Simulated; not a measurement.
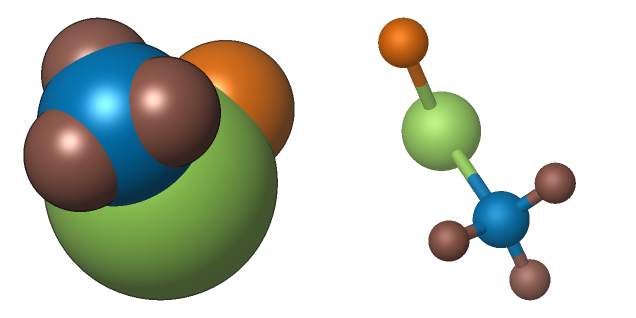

Both panels show the same species. Colours: carbon blue, antimony green, fluorine orange, hydrogen brown.

Charge 0, doublet. The computed structure is the end point of a PBE0-D4/def2-TZVP optimisation.

Question: Give the formula.

Answer: CH3FSb, 6 atoms: 1 carbon, 3 hydrogen, 1 fluorine and 1 antimony.

Question: What is its SMILES?

Answer: [CH3][Sb][F]

Question: How many sets of symmetry-equivalent atoms are there?

Answer: 5: 1 C, 1 Sb, 1 F, 1 H, 2 H.

Cost: the PBE0-D4/def2-TZVP relaxation behind this (6 atoms in its input) needed 42 s of wall time on 2 threads (processor not recorded). The program was a development build.
